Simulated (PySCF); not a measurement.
# GeF2: single-point calculation

System: GeF2, SMILES [F][Ge][F].
Method: HF/3-21G, RHF (PySCF 2.14.0).

The geometry comes from this level: PBE0-D4/def2-TZVP.

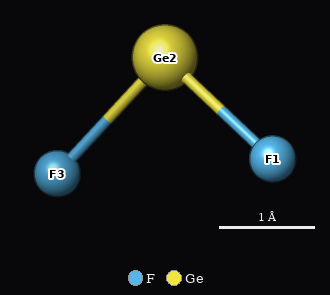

Figure 1. The input geometry (ball-and-stick view, seen at a tilt; atoms are numbered from 1 in the order of the input). Sticks mark near contacts.

## The input (calc.py)
```python
# [F][Ge][F]
from pyscf import gto

system = gto.Mole()
system.atom = 'F -0.675900 -1.101800 -0.497500; Ge 0.637500 -0.295200 0.320200; F 0.027600 1.332100 0.164100'
system.verbose = 3
system.max_memory = 1860
system.basis = '3-21g'
system.spin = 0
system.charge = 0
system.build()

mf = system.RHF()
mf.conv_tol = 1e-10
mf.kernel()
if not mf.converged:
    mf = mf.newton().run(mf.mo_coeff, mf.mo_occ)

etot = mf.e_tot
print(f'total energy: {etot:.8f} hartree')
```

Machine: 1 thread of Arm Neoverse V1, 24 GiB of memory available, shared host.

Launched with:
```bash
OMP_NUM_THREADS=1 python calc.py
```

## The program's output
```
converged SCF energy = -2263.23818059387
total energy: -2263.23818059 hartree
```

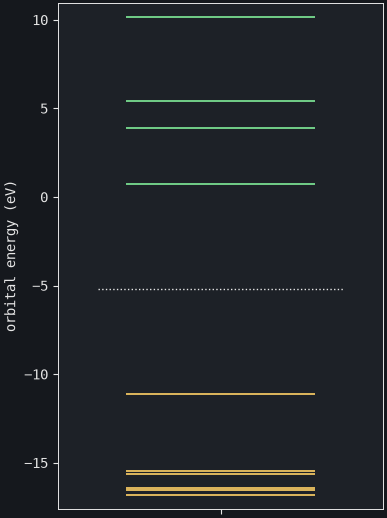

Figure 2. Orbital energies near the frontier; the dotted line parts filled from empty levels, and levels within 0.02 eV of each other stand side by side. Highest filled −11.15 eV, lowest empty 0.73 eV, 11.88 eV apart.

## Summary

```csv
quantity,value
outcome,converged
total energy,−2263.238181 hartree
basis functions,40
HOMO,−11.15 eV
LUMO,0.73 eV
dipole moment,2.66 D
wall time,0.91 s
peak memory,0.12 GiB
```
